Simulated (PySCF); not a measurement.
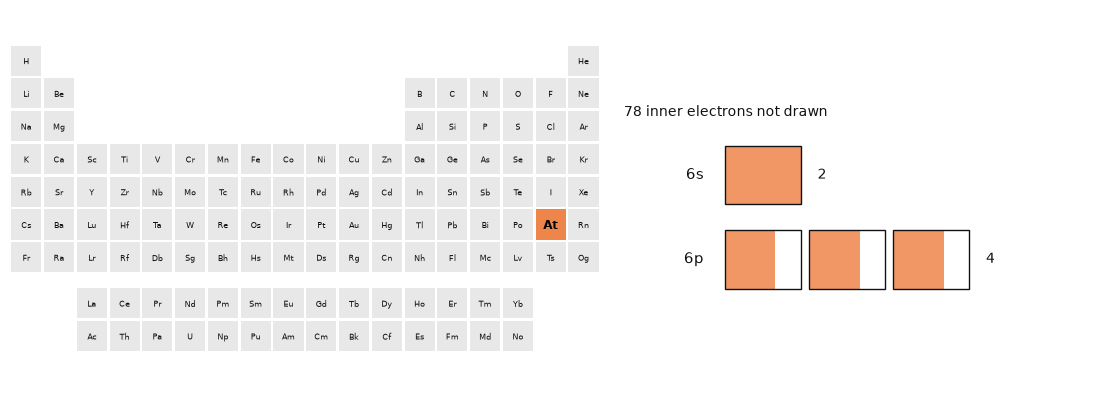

*Left, the place of astatine in the periodic table; right, the outer shells of the nominal configuration: a box for each of the 2l + 1 orbitals, shaded by the share of the shell that is filled, with the electron count at the right.*

**Run report: At⁺, atomic calculation**

- system: At⁺, configuration 1s2 2s2 2p6 3s2 3p6 3d10 4s2 4p6 4d10 4f14 5s2 5p6 5d10 6s2 6p4, multiplicity 3.
- method: unrestricted LDA, x2c-TZVPPall plus 1 even-tempered diffuse shell per l, spin-free X2C-1e, Gaussian nucleus (PySCF)

**Key numbers**

```
      quantity                                                                 value
       outcome                                                             converged
  total energy                                                   −22859.7608 hartree
          ⟨S²⟩                                                                 2.001
          ⟨L²⟩                                                                  2.02
SCF iterations                                                                     7
      hardware  1 thread of Arm Neoverse V2, 23 GiB of memory available, shared host
     wall time                                                                 2.8 s
```

**Notes**

The driver held the occupations shell by shell, and empty p levels lie below the filled 6p.

**The input**
```python
from pyscf import gto, scf, dft, mp, cc
import basis_set_exchange as bse
mol = gto.M(atom="At 0 0 0", charge=1, spin=2, symmetry="D2h",
            basis=gto.basis.parse(bse.get_basis("x2c-TZVPPall", elements=["At"], fmt="nwchem", header=False, augment_diffuse=1)),
            nucmod="G")
mf = dft.UKS(mol, xc="LDA,VWN").sfx2c1e()
mf.irrep_nelec = {'Ag': (12, 12), 'B1g': (3, 3), 'B2g': (3, 3), 'B3g': (3, 3), 'Au': (1, 1), 'B1u': (7, 6), 'B2u': (7, 7), 'B3u': (7, 6)}
mf.kernel()
```

The script is an equivalent of what the driver set up; the driver started from orbitals of its own, so the log can be shorter than this script's would be, and it computed the properties (radii, ⟨L²⟩, response) afterwards. It held the occupations shell by shell, which the script's counts by irreducible representation don't always enforce.

Launched within a batch (the task file carries these settings):
```bash
OMP_NUM_THREADS=1 python <driver script> TASK.json OUT
```

**Output (extracts)**
```
damping factor = 0
level_shift factor = 0
DIIS = <class 'pyscf.scf.diis.CDIIS'>
diis_start_cycle = 1
diis_space = 10
diis_damp = 0
SCF conv_tol = 1e-09
SCF conv_tol_grad = None
number electrons alpha = 43  beta = 41
XC functionals = LDA,VWN
    P. A. M. Dirac.,  Math. Proc. Cambridge Philos. Soc. 26, 376 (1930)
    F. Bloch.,  Z. Phys. 57, 545 (1929)
    S. H. Vosko, L. Wilk, and M. Nusair.,  Can. J. Phys. 58, 1200 (1980)
cycle= 1 E= -22859.7595882345  delta_E= -0.0383  |g|= 0.162  |ddm|= 0.722
cycle= 2 E= -22859.760393465  delta_E= -0.000805  |g|= 0.0837  |ddm|= 0.109
cycle= 3 E= -22859.7607899018  delta_E= -0.000396  |g|= 0.0149  |ddm|= 0.0545
cycle= 4 E= -22859.7608222377  delta_E= -3.23e-05  |g|= 0.00138  |ddm|= 0.0201
cycle= 5 E= -22859.7608227356  delta_E= -4.98e-07  |g|= 5.75e-05  |ddm|= 0.00272
cycle= 6 E= -22859.760822737  delta_E= -1.4e-09  |g|= 2.69e-06  |ddm|= 0.000134
cycle= 7 E= -22859.7608227371  delta_E= -2.18e-11  |g|= 4.28e-07  |ddm|= 5.82e-06
converged SCF energy = -22859.7608227371  <S^2> = 2.0013039  2S+1 = 3.0008692
```

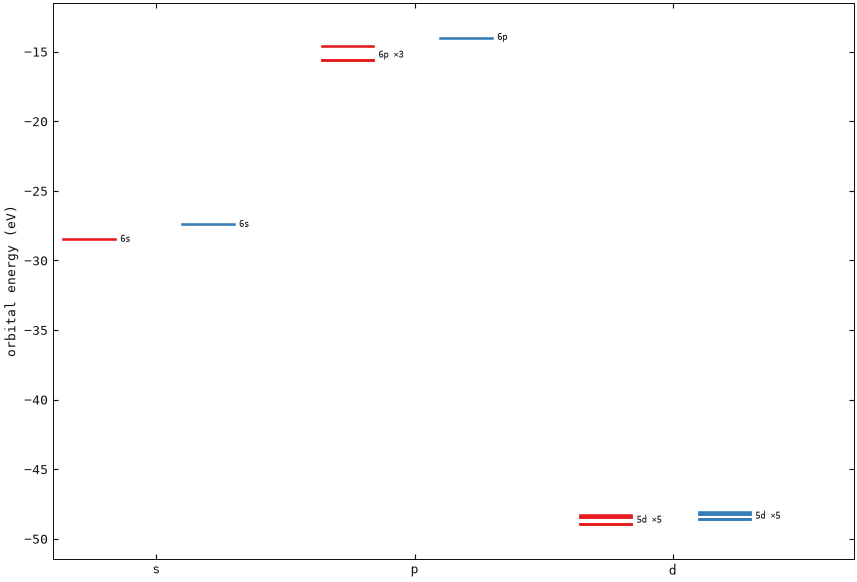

*Orbital energies of the mean field, from the top down to −49.0 eV, by angular momentum, α spin at the left of each column and β at the right; ×n counts the orbitals under one label. Empty levels that the record names by l alone aren't drawn.*

The highest filled orbital is 6p β at −14.0 eV, the lowest empty one p β at −14.1 eV.
